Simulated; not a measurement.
# Zr3Ti2B10: gaps at several levels of theory, part 3 of 4

Aim: the gap, band edges and levels at named points of Zr3Ti2B10.

DFT PBEsol, scalar-relativistic, plane waves, PAW. Earlier steps stand in the parts before.

**4. Full relaxation**

Input file input.yaml:

```yaml
crystal:
  lattice:
    - [1.5553221642, -2.6915851604, 3.3955032579]
    - [1.5553221642, 2.6915851604, 3.3955032579]
    - [-6.2075220114, 0.0, 3.3893271749]
  atoms:
    - { symbol: Ti, position: [0.1985308994, 0.1985308994, 0.6016629072] }
    - { symbol: Ti, position: [0.6014691006, 0.6014691006, 0.7983370928] }
    - { symbol: Zr, position: [0.0013525104, 0.0013525104, -0.0030646636] }
    - { symbol: Zr, position: [0.4, 0.4, 0.2] }
    - { symbol: Zr, position: [0.7986474896, 0.7986474896, 0.4030646636] }
    - { symbol: B, position: [0.0688550483, 0.7311449517, 0.7] }
    - { symbol: B, position: [0.4659145147, 0.1335364136, 0.8934895245] }
    - { symbol: B, position: [0.8648775263, 0.5337260081, 0.0956117852] }
    - { symbol: B, position: [0.2662739919, 0.9351224737, 0.3043882148] }
    - { symbol: B, position: [0.6664635864, 0.3340854853, 0.5065104755] }
    - { symbol: B, position: [0.3340854853, 0.6664635864, 0.5065104755] }
    - { symbol: B, position: [0.7311449517, 0.0688550483, 0.7] }
    - { symbol: B, position: [0.1335364136, 0.4659145147, 0.8934895245] }
    - { symbol: B, position: [0.5337260081, 0.8648775263, 0.0956117852] }
    - { symbol: B, position: [0.9351224737, 0.2662739919, 0.3043882148] }
basis:
  ecutwfc: 420
kpoints:
  mp_grid: { grid: [8, 8, 6] }
hamiltonian:
  xc: pbesol
scf:
  occupations: { method: gaussian, width: 0.1 }
output:
  forces: true
  stress: true
  eigenvalues: true
  write_density: true
  write_potential: true
  elf: true
  volumetric_format: npy
relax:
  adjacent_minimum: "off"
  f_tol: 0.005
  max_steps: 80
  cell: { stress_tol: 0.05 }
```

Run with:

```console
dft run input.yaml --threads 4 --pin off --max-ram 10240MiB --backend cpu --events-out ev --progress --plain --runs-dir out
```

Standard output:

```text
Warning: RAYON_NUM_THREADS=4 ignored (pool sized by the plan → 4); use --threads N
Engine: dft, x86_64-unknown-linux-gnu
Pseudopotentials: kind: paw
Pseudopotential: Ti, paw, valence charge 12, recommended cutoff 420 eV (normal), Ti.paw
Pseudopotential: Zr, paw, valence charge 12, recommended cutoff 420 eV (normal), Zr.paw
Pseudopotential: B, paw, valence charge 3, recommended cutoff 420 eV (normal), B.paw
Functional definition: PBEsol
  exchange = pbesol_x
  correlation = pbesol_c
Crystal: 15 atoms, lattice volume = 141.842 Å³
Basis set: ecut = 420 eV, 2783 PW (Γ), exchange–correlation on 64×64×96 points (8 copies of the dense FFT grid, shifted against one another)
Bands: 60, of which v1, the nominal top of the filled ones, is band 45 counted from 1 (44 counted from 0)
Symmetry: 4 space group operations
Space group: C2/m (ITA 12), of the structure as read, at distance tolerance 5.2e-5 Å
k-points: 114 of 384
Non-local potential: Ti, projectors of the file, l = 0: 3, l = 1: 2, l = 2: 3, l = 3: 1
Non-local potential: Zr, projectors of the file, l = 0: 3, l = 1: 2, l = 2: 2, l = 3: 2
Non-local potential: B, projectors of the file, l = 0: 2, l = 1: 2, l = 2: 1
PAW form: soft (Blöchl's): semilocal exchange-correlation on the pseudo side does not see the compensation charge
PAW frozen core: Ti, regenerated for the run's functional, and the local potential with it (the file was generated under x = pbe(κ = 0.804, μ = 0.2195149727645171), c = pbe(β = 0.06672455060314922))
PAW frozen core: Zr, regenerated for the run's functional, and the local potential with it (the file was generated under x = pbe(κ = 0.804, μ = 0.2195149727645171), c = pbe(β = 0.06672455060314922))
PAW frozen core: B, regenerated for the run's functional, and the local potential with it (the file was generated under x = pbe(κ = 0.804, μ = 0.2195149727645171), c = pbe(β = 0.06672455060314922))
PAW one-centre angular grid: Ti, 590 points (default); XC on 64 Gauss nodes
PAW one-centre angular grid: Zr, 590 points (default); XC on 64 Gauss nodes
PAW one-centre angular grid: B, 110 points (default); XC on 64 Gauss nodes
Initial density: superposition of atomic densities (neutral atoms: chi_scale 0, normalization atom), corrected by the library's trained network
Initial wavefunctions: pseudopotential atomic-orbital guess
Functional: x = pbesol(κ = 0.804, μ = 0.12345679012345678), c = pbesol(β = 0.046)
SCF iter   1: F=—  HF=-18876.342003 eV  |F-HF|=—  |Δ(HF+E_count)|=         —  Δρ=7.83e-3  dr2=2.03e-1  ethr=1.77e-3  ⟨swp⟩=5.5  Hψ=27895  notcnv=0  defer=18
preconditioner: auto → Kerker (q_TF=auto, 2.529 Å⁻¹)  [metal: Δε(μ)=0.004 eV  Ē_g=7.841 eV  σ=0.100 eV  W_gap=0.02  n_scr=38 (ndim 8)  ℏωp=22.0 eV  f_vac=0.000  D(μ)=1.54/eV (n_scr^D=2)]
SCF iter   2: F=—  HF=-18876.317844 eV  |F-HF|=—  |Δ(HF+E_count)|=   2.42e-2  Δρ=4.19e-3  dr2=7.07e-2  ethr=2.25e-4  ⟨swp⟩=2.0  Hψ=8514  notcnv=0  defer=543
SCF iter   3: F=—  HF=-18876.306681 eV  |F-HF|=—  |Δ(HF+E_count)|=   1.12e-2  Δρ=4.71e-4  dr2=1.35e-3  ethr=7.86e-5  ⟨swp⟩=2.0  Hψ=7652  notcnv=0  defer=543
SCF iter   4: F=—  HF=-18876.306453 eV  |F-HF|=—  |Δ(HF+E_count)|=   2.29e-4  Δρ=1.15e-4  dr2=6.89e-5  ethr=1.50e-6  ⟨swp⟩=2.0  Hψ=7976  notcnv=0  defer=543
SCF iter   5: F=—  HF=-18876.306431 eV  |F-HF|=—  |Δ(HF+E_count)|=   2.14e-5  Δρ=2.78e-5  dr2=3.14e-6  ethr=7.65e-8  ⟨swp⟩=2.0  Hψ=8279  notcnv=0  defer=890
SCF iter   6: F=—  HF=-18876.306431 eV  |F-HF|=—  |Δ(HF+E_count)|=   6.84e-7  Δρ=7.68e-6  dr2=1.41e-7  ethr=3.49e-9  ⟨swp⟩=2.0  Hψ=8772  notcnv=0  defer=892
SCF iter   7: F=-18876.306431 eV  HF=-18876.306431 eV  |F-HF|=2.44e-9  |Δ(HF+E_count)|=   2.05e-8  Δρ=1.81e-6  dr2=3.34e-9  ethr=1.11e-10  ⟨swp⟩=14.0  Hψ=43994  notcnv=0
SCF 1 converged in 7 iterations: F = -18876.306431 eV  dr2 = 3.34e-9
relax step   1: F+E_penalty+E_count = -18876.30643052 eV  Δ(F+E_penalty+E_count) = +0.000e0 eV  max|allowed force component| = 5.244e-2 eV/Å  Δτ_max = 0.0000 Å  P = -0.162 GPa  Ω = 141.842 Å³  (7 SCF iters, dr2 threshold 1.00e-7 eV, accepted)
Crystal: 15 atoms, lattice volume = 141.849 Å³
Basis set: ecut = 420 eV, 2779 PW (Γ), exchange–correlation on 64×64×96 points (8 copies of the dense FFT grid, shifted against one another)
Initial density: handed on by an earlier stage of this run
Initial wavefunctions: those handed on with the density
iter 1 solved again at ethr=3.15e-7 eV; its pass at ethr=3.10e-3 eV (dr2=2.84e-4 eV) is discarded
SCF iter   1: F=—  HF=-18876.307207 eV  |F-HF|=—  |Δ(HF+E_count)|=         —  Δρ=4.44e-4  dr2=3.14e-4  ethr=3.15e-7  ⟨swp⟩=2.2  Hψ=29181  notcnv=0
preconditioner: auto → Kerker (q_TF=auto, 2.529 Å⁻¹)  [metal: Δε(μ)=0.019 eV  Ē_g=7.827 eV  σ=0.100 eV  W_gap=0.11  n_scr=38 (ndim 8)  ℏωp=22.0 eV  f_vac=0.000  D(μ)=1.53/eV (n_scr^D=2)]
SCF iter   2: F=—  HF=-18876.307137 eV  |F-HF|=—  |Δ(HF+E_count)|=   6.94e-5  Δρ=2.50e-4  dr2=1.09e-4  ethr=3.15e-7  ⟨swp⟩=1.0  Hψ=6840  notcnv=0
SCF iter   3: F=—  HF=-18876.307102 eV  |F-HF|=—  |Δ(HF+E_count)|=   3.56e-5  Δρ=3.24e-5  dr2=2.82e-6  ethr=1.21e-7  ⟨swp⟩=2.3  Hψ=9296  notcnv=0
iter 4 did not close the SCF: its close was put off for the readings that it lacked (scf_convergence_deferred on its scf_iter line)
SCF iter   4: F=-18876.307101 eV  HF=-18876.307101 eV  |F-HF|=1.27e-7  |Δ(HF+E_count)|=   9.41e-7  Δρ=8.85e-6  dr2=1.72e-7  ethr=3.13e-9  ⟨swp⟩=2.1  Hψ=8682  notcnv=0
iter 5 did not close the SCF: its close was put off for the readings that it lacked (scf_convergence_deferred on its scf_iter line)
SCF iter   5: F=-18876.307101 eV  HF=-18876.307101 eV  |F-HF|=6.69e-9  |Δ(HF+E_count)|=   4.06e-8  Δρ=1.84e-6  dr2=8.41e-9  ethr=1.91e-10  ⟨swp⟩=2.2  Hψ=9235  notcnv=0
SCF iter   6: F=-18876.307101 eV  HF=-18876.307101 eV  |F-HF|=4.62e-10  |Δ(HF+E_count)|=   2.47e-9  Δρ=4.41e-7  dr2=5.76e-10  ethr=9.35e-12  ⟨swp⟩=6.2  Hψ=38069  notcnv=0
SCF 2 converged in 6 iterations: F = -18876.307101 eV  dr2 = 5.76e-10
relax step   2: F+E_penalty+E_count = -18876.30710060 eV  Δ(F+E_penalty+E_count) = -6.701e-4 eV  max|allowed force component| = 3.768e-2 eV/Å  Δτ_max = 0.0022 Å  P = -0.118 GPa  Ω = 141.849 Å³  energy of the carried Pulay correction = -8.719e-6 eV  (6 SCF iters, dr2 threshold 8.87e-7 eV, accepted)
Crystal: 15 atoms, lattice volume = 141.794 Å³
iter 1 solved again at ethr=3.24e-8 eV; its pass at ethr=3.10e-3 eV (dr2=2.92e-5 eV) is discarded
SCF iter   1: F=—  HF=-18876.307395 eV  |F-HF|=—  |Δ(HF+E_count)|=         —  Δρ=1.24e-4  dr2=3.07e-5  ethr=3.24e-8  ⟨swp⟩=2.1  Hψ=28836  notcnv=0
preconditioner: auto → Kerker (q_TF=auto, 2.529 Å⁻¹)  [metal: Δε(μ)=0.017 eV  Ē_g=7.829 eV  σ=0.100 eV  W_gap=0.09  n_scr=38 (ndim 8)  ℏωp=22.1 eV  f_vac=0.000  D(μ)=1.54/eV (n_scr^D=2)]
SCF iter   2: F=—  HF=-18876.307383 eV  |F-HF|=—  |Δ(HF+E_count)|=   1.22e-5  Δρ=7.20e-5  dr2=1.19e-5  ethr=3.24e-8  ⟨swp⟩=1.0  Hψ=6840  notcnv=0
SCF iter   3: F=—  HF=-18876.307378 eV  |F-HF|=—  |Δ(HF+E_count)|=   4.57e-6  Δρ=9.89e-6  dr2=3.38e-7  ethr=1.33e-8  ⟨swp⟩=2.0  Hψ=9301  notcnv=0
iter 4 did not close the SCF: its close was put off for the readings that it lacked (scf_convergence_deferred on its scf_iter line)
SCF iter   4: F=-18876.307378 eV  HF=-18876.307378 eV  |F-HF|=1.51e-8  |Δ(HF+E_count)|=   9.98e-8  Δρ=3.00e-6  dr2=1.96e-8  ethr=3.75e-10  ⟨swp⟩=2.0  Hψ=9254  notcnv=0
iter 5 did not close the SCF: its close was put off for the readings that it lacked (scf_convergence_deferred on its scf_iter line)
SCF iter   5: F=-18876.307378 eV  HF=-18876.307378 eV  |F-HF|=6.00e-10  |Δ(HF+E_count)|=   4.08e-9  Δρ=5.22e-7  dr2=7.38e-10  ethr=2.18e-11  ⟨swp⟩=2.3  Hψ=10174  notcnv=0
SCF iter   6: F=-18876.307378 eV  HF=-18876.307378 eV  |F-HF|=5.82e-11  |Δ(HF+E_count)|=  1.82e-10  Δρ=1.40e-7  dr2=7.18e-11  ethr=1.00e-12  ⟨swp⟩=5.3  Hψ=36852  notcnv=0
SCF 3 converged in 6 iterations: F = -18876.307378 eV  dr2 = 7.18e-11
relax step   3: F+E_penalty+E_count = -18876.30737831 eV  Δ(F+E_penalty+E_count) = -2.777e-4 eV  max|allowed force component| = 2.733e-2 eV/Å  Δτ_max = 0.0009 Å  P = -0.034 GPa  Ω = 141.794 Å³  energy of the carried Pulay correction = +5.929e-5 eV  (6 SCF iters, dr2 threshold 3.22e-7 eV, accepted)
[... 12 lines left out ...]
relax step   4: F+E_penalty+E_count = -18876.30746858 eV  Δ(F+E_penalty+E_count) = -9.026e-5 eV  max|allowed force component| = 1.052e-3 eV/Å  Δτ_max = 0.0012 Å  P = +0.001 GPa  Ω = 141.774 Å³  energy of the carried Pulay correction = +8.471e-5 eV  (6 SCF iters, accepted)
Initial wavefunctions: pseudopotential atomic-orbital guess (no wavefunctions were taken with the density)
iter 1 solved again at ethr=9.80e-9 eV; its pass at ethr=3.10e-3 eV (dr2=8.82e-6 eV) is discarded
SCF iter   1: F=—  HF=-18876.307406 eV  |F-HF|=—  |Δ(HF+E_count)|=         —  Δρ=1.65e-5  dr2=1.04e-8  ethr=9.80e-9  ⟨swp⟩=3.1  Hψ=47117  notcnv=0
SCF iter   2: F=—  HF=-18876.307400 eV  |F-HF|=—  |Δ(HF+E_count)|=   6.64e-6  Δρ=8.40e-6  dr2=2.81e-9  ethr=1.16e-11  ⟨swp⟩=2.0  Hψ=11869  notcnv=0
iter 3 did not close the SCF: its close was put off for the readings that it lacked (scf_convergence_deferred on its scf_iter line)
SCF iter   3: F=-18876.307400 eV  HF=-18876.307400 eV  |F-HF|=0.00e0  |Δ(HF+E_count)|=   2.21e-8  Δρ=1.47e-7  dr2=1.01e-11  ethr=3.12e-12  ⟨swp⟩=1.0  Hψ=6840  notcnv=0
iter 4 did not close the SCF: its close was put off for the readings that it lacked (scf_convergence_deferred on its scf_iter line)
SCF iter   4: F=-18876.307400 eV  HF=-18876.307400 eV  |F-HF|=3.64e-12  |Δ(HF+E_count)|=  3.64e-12  Δρ=6.86e-8  dr2=2.43e-12  ethr=1.00e-12  ⟨swp⟩=1.0  Hψ=6840  notcnv=0
iter 5 did not close the SCF: its close was put off for the readings that it lacked (scf_convergence_deferred on its scf_iter line)
SCF iter   5: F=-18876.307400 eV  HF=-18876.307400 eV  |F-HF|=3.64e-12  |Δ(HF+E_count)|=    0.00e0  Δρ=9.55e-9  dr2=2.44e-13  ethr=1.00e-12  ⟨swp⟩=1.0  Hψ=6840  notcnv=0
iter 6 did not close the SCF: its close was put off for the readings that it lacked (scf_convergence_deferred on its scf_iter line)
SCF iter   6: F=-18876.307400 eV  HF=-18876.307400 eV  |F-HF|=0.00e0  |Δ(HF+E_count)|=  7.28e-12  Δρ=4.18e-9  dr2=2.42e-14  ethr=1.00e-12  ⟨swp⟩=1.0  Hψ=6840  notcnv=0
SCF iter   7: F=-18876.307400 eV  HF=-18876.307400 eV  |F-HF|=3.64e-12  |Δ(HF+E_count)|=  7.28e-12  Δρ=9.93e-10  dr2=1.17e-15  ethr=1.00e-12  ⟨swp⟩=3.6  Hψ=21768  notcnv=0
SCF 5 converged in 7 iterations: F = -18876.307400 eV  dr2 = 1.17e-15
relax step   5: F+E_penalty+E_count = -18876.30739954 eV  Δ(F+E_penalty+E_count) = +6.904e-5 eV  max|allowed force component| = 1.055e-3 eV/Å  Δτ_max = 0.0000 Å  P = +0.000 GPa  Ω = 141.774 Å³  stress off target by 6.16e-3 GPa  SCF on the basis re-selected at this cell (its energy is not comparable with the rows above)  (7 SCF iters)
basis re-selected at this cell: Δ(F+E_penalty+E_count) = +6.904e-5 eV, ΔP = -0.000 GPa vs the last step (what re-selecting the basis moved, of the pressure what is left beyond the Pulay correction that the steps carried, after the strain that the cell walked since its last selection, with what the two solves' SCF thresholds leave and, on support functions, any second-order correction that the steps lacked; it is no measure of the basis error at this ecutwfc). This SCF's stress stands 6.16e-3 GPa from its target on what of the cell is left free (relax.cell.stress_tol is 5.00e-2 GPa) and its largest allowed force component is 1.05e-3 eV/Å (relax.f_tol is 5.00e-3 eV/Å): within both
SCF converged after 7 iterations
Free energy (F): -18876.307400 eV
Harris-Foulkes:  -18876.307400 eV  (|F-HF|=3.64e-12)
Internal energy: -18876.299694 eV  (E = F + TS)
E sigma→0 (E₀):  -18876.303547 eV
Entropy (-TS):   -0.007706 eV (-0.514 meV/atom)
Fermi energy:    15.661815 eV
--- Per-component energies (eV) ---
  E_band       = -245.694691
  E_kinetic    = 2062.298878
  E_local      = -3247.632478  (includes V_loc(G=0)·N_el)
  E_nonlocal   = 367.656580
  E_hartree    = 1200.861195
  E_xc         = -1012.799182
  E_vxc        = -1219.121393  (∫ρ·V_xc dr)
  E_paw        = -11498.689852  (= ΣΔE_a)
  E_vpaw       = -610.618926  (= ΣTr[D̂ρ^β])
  E_aug_tail   = 0.000258  (compensation charges beyond the density's cutoff)
  E_ewald      = -6748.918131
  E_core_change = 0.923039  (= ΣΔE_core)
  E_smearing   = -0.007706  (= −TS)
  E_closure    = -0.000000  (closes the sum)
  Σ components = -18876.307400   (vs F -18876.307400, Δ=0.00e0)
--- Forces (eV/Å), atoms counted from 1 ---
  atom   1  Ti     0.00058951     0.00000000     0.00105487
  atom   2  Ti    -0.00058951    -0.00000000    -0.00105487
  atom   3  Zr     0.00021791     0.00000000     0.00015266
  atom   4  Zr     0.00000000     0.00000000     0.00000000
  atom   5  Zr    -0.00021791    -0.00000000    -0.00015266
  atom   6  B      0.00000000    -0.00014652     0.00000000
  atom   7  B      0.00057277     0.00001976     0.00012601
  atom   8  B     -0.00004285    -0.00000185     0.00057323
  atom   9  B      0.00004285    -0.00000185    -0.00057323
  atom  10  B     -0.00057277     0.00001976    -0.00012601
  atom  11  B     -0.00057277    -0.00001976    -0.00012601
  atom  12  B      0.00000000     0.00014652    -0.00000000
  atom  13  B      0.00057277    -0.00001976     0.00012601
  atom  14  B     -0.00004285     0.00000185     0.00057323
  atom  15  B      0.00004285     0.00000185    -0.00057323
  max |Σ_I F_I| component: 0.00e0 eV/Å
--- Stress (GPa, compression-positive) ---
       -0.005114       0.000000       0.003115
        0.000000       0.002828      -0.000000
        0.003115      -0.000000       0.003155
  P = ⅓ Tr σ = 0.0003 GPa (0.003 kbar)
--- Band table (eV; the first three rows and the last of 114) ---
  k-point 0: bands = ["-41.2066", "-41.1817", "-32.5590", "-32.4713", "-32.4317", "-17.7284", "-17.7057", "-17.6258", "-17.5476", "-17.5210", "-17.4680", "-11.0896", "-10.9964", "-10.9220", "-10.8908", "-10.8463", "-10.7441", "-10.7004", "-10.5128", "-10.3552", "2.6281", "4.9986", "5.1268", "6.1443", "6.3953", "7.6516", "7.9835", "9.5252", "9.6240", "10.1737", "10.4950", "10.7011", "10.8686", "12.0530", "12.0905", "12.4347", "12.5441", "12.8232", "13.0287", "13.0329", "13.2206", "13.3780", "13.4884", "14.4720", "14.4875", "16.0119", "16.1153", "17.7076", "17.9427", "17.9962", "18.3454", "18.5430", "18.9538", "19.0751", "19.6740", "19.8157", "19.9112", "20.1096", "20.3610", "20.6784"]
  k-point 1: bands = ["-41.2066", "-41.1817", "-32.5590", "-32.4713", "-32.4317", "-17.7284", "-17.7057", "-17.6258", "-17.5481", "-17.5205", "-17.4680", "-11.0894", "-10.9977", "-10.9175", "-10.8906", "-10.8470", "-10.7431", "-10.7009", "-10.5168", "-10.3550", "2.7128", "4.4418", "5.6747", "5.9637", "6.6758", "7.4493", "8.1622", "8.9094", "10.0491", "10.1733", "10.2679", "10.8587", "11.2336", "11.9080", "12.1514", "12.4159", "12.5429", "12.8560", "12.9401", "12.9705", "13.0471", "13.4997", "13.6327", "13.8628", "15.2515", "15.3510", "16.8215", "17.6893", "17.9587", "18.0055", "18.3432", "18.4366", "18.6656", "19.0989", "19.5489", "19.7764", "19.8822", "20.0314", "20.1300", "20.6423"]
  k-point 2: bands = ["-41.2066", "-41.1817", "-32.5591", "-32.4712", "-32.4316", "-17.7284", "-17.7057", "-17.6258", "-17.5490", "-17.5196", "-17.4679", "-11.0888", "-11.0000", "-10.9085", "-10.8901", "-10.8488", "-10.7411", "-10.7018", "-10.5251", "-10.3546", "2.9597", "3.8613", "5.8006", "6.2312", "7.1230", "7.1329", "8.2807", "8.3616", "9.8631", "9.9312", "10.9689", "10.9738", "11.6612", "11.7697", "12.2500", "12.3709", "12.5024", "12.5767", "12.6448", "13.0573", "13.0989", "13.3312", "13.6441", "13.9262", "14.7510", "16.0861", "17.4556", "17.5707", "17.8398", "18.0964", "18.1295", "18.3407", "18.4951", "19.0289", "19.3979", "19.5601", "19.7545", "20.0414", "20.0681", "20.3289"]
  k-point 113: bands = ["-41.2029", "-41.1851", "-32.5364", "-32.4711", "-32.4523", "-17.7656", "-17.6781", "-17.6355", "-17.5540", "-17.5158", "-17.4638", "-11.2191", "-11.1567", "-10.9256", "-10.8903", "-10.7810", "-10.7088", "-10.6952", "-10.4941", "-10.3246", "4.5596", "5.3300", "5.3419", "6.8281", "7.1129", "7.3097", "7.4409", "8.4257", "9.5111", "9.6368", "9.8726", "10.0804", "10.6101", "10.6622", "11.9139", "12.1699", "12.4316", "12.7306", "13.7642", "13.8837", "14.1119", "14.1233", "14.8244", "14.8699", "15.7085", "15.7199", "16.1551", "16.1896", "16.2458", "16.5090", "16.7563", "16.9716", "17.5700", "17.6889", "18.7557", "18.8058", "19.2904", "19.4909", "19.5502", "19.8159"]
--- Relaxed structure (4 steps of the walk, 4 accepted, 1 SCFs on fresh bases) ---
  F+E_penalty+E_count = -18876.30739954 eV   max|allowed force component| = 1.055e-3 eV/Å   (the final SCF, on the basis selected at the relaxed cell)
  cell:  # Å, volume = 141.7735 Å³
    - [1.5558822592259642, -2.6884156452372014, 3.400437856681842]
    - [1.5558822592259642, 2.6884156452372014, 3.400437856681842]
    - [-6.202593780611068, 5.476574981204681e-19, 3.3909714616363082]
  atoms:
    - { symbol: Ti, position: [0.19865879384744267, 0.19865879384744267, 0.6015430608746157] }
    - { symbol: Ti, position: [0.6013412061525573, 0.6013412061525573, 0.7984569391253842] }
    - { symbol: Zr, position: [0.0011660154725161808, 0.0011660154725161808, -0.0030690176880913043] }
    - { symbol: Zr, position: [0.39999999999999997, 0.39999999999999997, 0.19999999999999998] }
    - { symbol: Zr, position: [0.7988339845274837, 0.7988339845274837, 0.4030690176880913] }
    - { symbol: B, position: [0.06842186205565426, 0.7315781379443459, 0.6999999999999998] }
    - { symbol: B, position: [0.4655652819315957, 0.13344588465686308, 0.8934839321532334] }
    - { symbol: B, position: [0.8648226332814013, 0.5333699205099621, 0.09573183375498967] }
    - { symbol: B, position: [0.26663007949003775, 0.9351773667185985, 0.3042681662450102] }
    - { symbol: B, position: [0.6665541153431369, 0.3344347180684042, 0.5065160678467664] }
    - { symbol: B, position: [0.3344347180684042, 0.6665541153431369, 0.5065160678467664] }
    - { symbol: B, position: [0.7315781379443459, 0.06842186205565426, 0.6999999999999998] }
    - { symbol: B, position: [0.13344588465686308, 0.4655652819315957, 0.8934839321532334] }
    - { symbol: B, position: [0.5333699205099622, 0.8648226332814013, 0.09573183375498967] }
    - { symbol: B, position: [0.9351773667185985, 0.26663007949003775, 0.3042681662450102] }
```

Run time: 45 s. Hardware: 4 threads of Intel Xeon 6975P-C (Granite Rapids), shared host; peak memory 1.1 GiB.

Relaxation path:

| step | E - E(step 1) (eV/cell) | largest force component (eV/Å) | pressure (GPa) | volume (Å³) |
| --- | --- | --- | --- | --- |
| 1 | 0.0000 | 0.0524 | -0.16 | 141.84 |
| 2 | -0.0007 | 0.0377 | -0.12 | 141.85 |
| 3 | -0.0009 | 0.0273 | -0.03 | 141.79 |
| 4 | -0.0010 | 0.0011 | 0.00 | 141.77 |
| 5 | -0.0010 | 0.0011 | 0.00 | 141.77 |

Step 1 is the start. Step 5 repeats the geometry before it on a plane-wave basis chosen anew for that cell, so its energy need not be comparable with the rows above.

Lengths and angles in the start's conventional setting:

|  | before | after | change |
| --- | --- | --- | --- |
| a (Å) | 7.470 | 7.479 | +0.1 % |
| b (Å) | 5.383 | 5.377 | -0.1 % |
| c (Å) | 7.073 | 7.069 | -0.1 % |
| β (°) | 94.02 | 94.08 | +0.1 % |
| volume (Å³/atom) | 9.46 | 9.45 | 0.0 % |
| shortest distance (Å) | 1.755 | 1.755 | 0.0 % |
| space group (0.01 Å) | C2/m | C2/m | same |

Forces and stress were held to the start's 4 operations: a distortion of lower symmetry was not tested.

Axes a, b and c in the maps are those of this run's conventional cell (a, b, c = 7.479, 5.377, 7.069 Å).

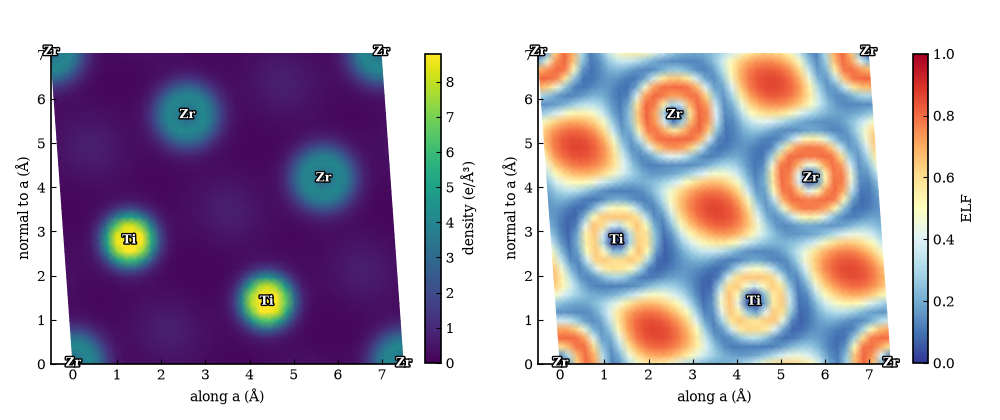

Density (left) and ELF (right) in a lattice plane of the grid's cell (edges 7.48 and 7.07 Å, at 0.000 of the third edge), which holds Ti and Zr. Only atoms in the plane are labelled; the density scale stops at 8.80 e/Å³. Both are smooth fields of the valence electrons: close to the nuclei they are not physical.

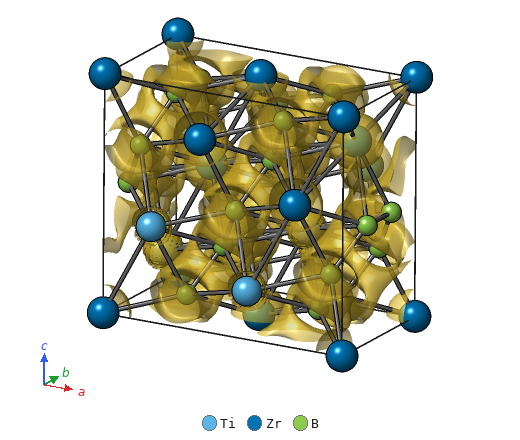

Surface of ELF = 0.64, drawn in one cell.

Maxima of ELF outside the ion cores: 0.87 on the B–B line, 0.8 Å from B; 0.70 beside B, off the lines to its neighbours, 0.9 Å from B.

(Continued in part 4 of 4.)
